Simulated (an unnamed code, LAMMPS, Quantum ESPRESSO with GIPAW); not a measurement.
# Si12B2O27: predicting 11B and 17O parameters site by site

The model is an amorphous boron-doped silica of 41 atoms, Si12B2O27, relaxed by DFT.

```xyz
41
Lattice="8.6044 -0.5102 0.3411 -0.5102 8.4656 -0.2172 0.3411 -0.2172 8.1409" Properties=species:S:1:pos:R:3 pbc="T T T"
Si    2.1501    4.8924    0.7383
Si    3.1299    7.8033    1.4852
Si    6.5243    0.0720    2.9803
Si    7.1243    4.4655    8.1371
Si    0.3020    8.0655    3.0106
Si    5.6435    7.0757    5.4029
Si    4.2555    0.4360    7.1374
Si    6.5124    3.2101    2.8524
Si    0.5029    4.9275    3.4536
Si    1.4177    0.8512    6.0312
Si    4.5120    3.4018    7.1701
Si    0.8860    3.9876    6.3417
B     7.8233    6.8816    7.1932
B     4.7410    4.4403    4.6587
O     2.9716    6.2689    0.9650
O     1.8358    8.1697    2.4319
O     0.0821    6.4905    3.3610
O     5.6148    4.5166    7.5749
O     7.0675    6.6728    6.0622
O     7.9001    3.5557    7.0249
O     0.0882    8.4458    6.9389
O     1.3229    2.4293    6.3836
O     0.8296    0.5623    4.5469
O     3.4569    0.4446    0.5310
O     3.1065    3.6490    0.2727
O     6.4561    1.6274    2.5209
O     6.3036   -0.1489    4.5795
O     1.2481    4.6491    4.8855
O     3.9980    3.8949    5.6937
O     7.7676    3.4978    3.8449
O     5.0495    1.8656    7.0369
O     5.1303    3.6313    3.6147
O     4.6771    7.8567    2.0645
O     2.9870    0.4225    6.1147
O     4.6911    7.6284    6.5873
O     7.7438    5.9828    8.2312
O     6.7842    4.0365    1.4809
O     5.0567    5.7757    4.6198
O     8.0773   -0.4613    2.6850
O     1.5435    4.8678    7.5588
O     1.4007    4.5081    2.1429
```

Atoms are numbered through the whole cell, in this order.

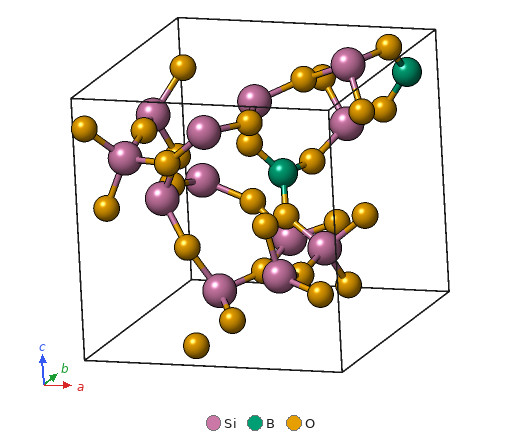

The relaxed model (silicon pink, boron teal, oxygen orange). Bonds to atoms that aren't drawn are left out.

```tsv
atom	surroundings	further	mean bond (Å)	bridge angle (°)
B13	B[3]	next 3 Si	1.374	133
B14	B[3]	next 3 Si	1.379	138
O15	bridging Si-O-Si	-	1.623	154
O16	bridging Si-O-Si	-	1.644	157
O17	bridging Si-O-Si	-	1.625	155
O18	bridging Si-O-Si	-	1.616	135
O19	bridging B-O-Si	-	1.498	141
O20	bridging Si-O-Si	-	1.631	129
O21	bridging B-O-Si	-	1.505	133
O22	bridging Si-O-Si	-	1.619	161
O23	bridging Si-O-Si	-	1.628	148
O24	bridging Si-O-Si	-	1.618	138
O25	bridging Si-O-Si	-	1.637	128
O26	bridging Si-O-Si	-	1.621	151
O27	bridging Si-O-Si	-	1.628	138
O28	bridging Si-O-Si	-	1.639	138
O29	bridging B-O-Si	-	1.513	129
O30	bridging Si-O-Si	-	1.626	136
O31	bridging Si-O-Si	-	1.636	131
O32	bridging B-O-Si	-	1.505	138
O33	bridging Si-O-Si	-	1.654	157
O34	bridging Si-O-Si	-	1.629	141
O35	bridging Si-O-Si	-	1.619	140
O36	bridging B-O-Si	-	1.508	126
O37	bridging Si-O-Si	-	1.622	168
O38	bridging B-O-Si	-	1.500	148
O39	bridging Si-O-Si	-	1.667	138
O40	bridging Si-O-Si	-	1.638	140
O41	bridging Si-O-Si	-	1.640	151
```

Q: Estimate the NMR parameters of these atoms (PBE; GIPAW shieldings, PAW field gradients).

Shifts follow from reference lines fitted to measured solids with this functional and these files. 11B: δ = (94.1 − σ) / 0.982, zero at BF3·OEt2, fitted to 4 measured sites in BN, Ca(BH4)2, CaB2Si2O8 and Na2Al2B2O7, with a scatter of 0.19 ppm (standard error over the points kept); 17O: δ = (263.5 − σ) / 1.182, zero at liquid water, fitted to 7 measured sites in Al2O3, Li2SO4·H2O, MgO, Na2Si2O5 and SiO2, with a scatter of 5.0 ppm (standard error over the points kept). Those crystals were relaxed in atoms and cell by the unnamed code on the PAW set used for this model (soft_1). The σ that goes into the lines is σ_iso plus the shape term of a spherical sample, 7.0 ppm here. NaBH4 (an ordered model of a disordered phase, 8 ppm off the line) was left out of the boron fit.

σ_iso holds no macroscopic shape term. C_Q is for 11B and 17O.

```tsv
atom	σ_iso (ppm)	span (ppm)	δ_iso (ppm)	C_Q (MHz)	η_Q
B13	74.1	13.9	13.3	2.49	0.18
B14	75.7	8.0	11.7	2.59	0.08
O15	209.4	-	39.9	-6.58	0.05
O16	205.2	-	43.4	-7.38	0.16
O17	198.2	-	49.3	-6.59	0.02
O18	195.3	-	51.8	-5.33	0.57
O19	174.9	-	69.1	-6.69	0.65
O20	189.6	-	56.6	-5.40	0.27
O21	175.9	-	68.2	-6.04	0.51
O22	215.8	-	34.4	-6.75	0.13
O23	211.4	-	38.2	-6.51	0.25
O24	205.2	-	43.4	-5.80	0.21
O25	192.5	-	54.1	-5.63	0.48
O26	215.6	-	34.6	-6.56	0.26
O27	196.6	-	50.7	-5.83	0.43
O28	211.4	-	38.2	-6.49	0.17
O29	170.7	-	72.6	-6.56	0.88
O30	205.0	-	43.6	-5.68	0.27
O31	203.6	-	44.8	-5.80	0.52
O32	177.8	-	66.6	-6.60	0.64
O33	212.7	-	37.1	-7.60	0.17
O34	209.9	-	39.4	-6.01	0.31
O35	209.7	-	39.6	-5.72	0.17
O36	163.8	-	78.5	-5.82	0.38
O37	216.5	-	33.8	-6.79	0.03
O38	180.2	-	64.6	-6.72	0.50
O39	200.2	-	47.6	-7.56	0.12
O40	191.3	-	55.2	-6.24	0.20
O41	213.6	-	36.3	-6.78	0.10
```

A cell this small, quenched at 20 K/ps, samples local units but gives no reliable shares of them. Strain and the lack of motion tend to raise the couplings of tetrahedral and modifier sites above measured ones. In tests on four oxide crystals this set-up gave field gradients 4 to 9 % above those of a second PAW code at oxygen, and 6 % below at Al in corundum. The response used a single k-point, (¼, ¼, ¼). In tests on three oxide cells of about 25 atoms that left errors of 1 to 3.5 ppm on Si and Al, under 1 ppm on B, Li and H and 5 to 12 ppm on O (r.m.s., against a shifted 2×2×2 mesh); other nuclei were not tested. Spans missed by up to 10 ppm on Si and Al and by tens of ppm on O, so none are given for anions.

Wall times in the study that this comes from, which may hold more runs than are used here (PBE, Si12B2O27, 41 atoms), on shared hosts:

| program | run | k-mesh | cutoff | hardware | wall time |
| --- | --- | --- | --- | --- | --- |
| unnamed code | SCF and fields at the nuclei | 2×2×2 | 420 eV | 4 threads of Arm Neoverse V2 | 20 s |

Each time is that of one step. Some steps read the files of earlier runs, which need not all be listed here.

[Logs are printed without paths, hosts, clocks, repeated set-up lines and the standing remarks that a program may print on its own settings, such as how far it seeks lower states.]

[Hosts, paths, dates, database ids (printed as entryN), source tags and the programs' standing remarks are cut or masked in the printed files.]

[Where a shifted k mesh is named, it is that of the shielding runs; field gradients and relaxations by the unnamed code can have run on the unshifted mesh.]

[This study's Quantum ESPRESSO runs used a patched development version (8.0dev).]
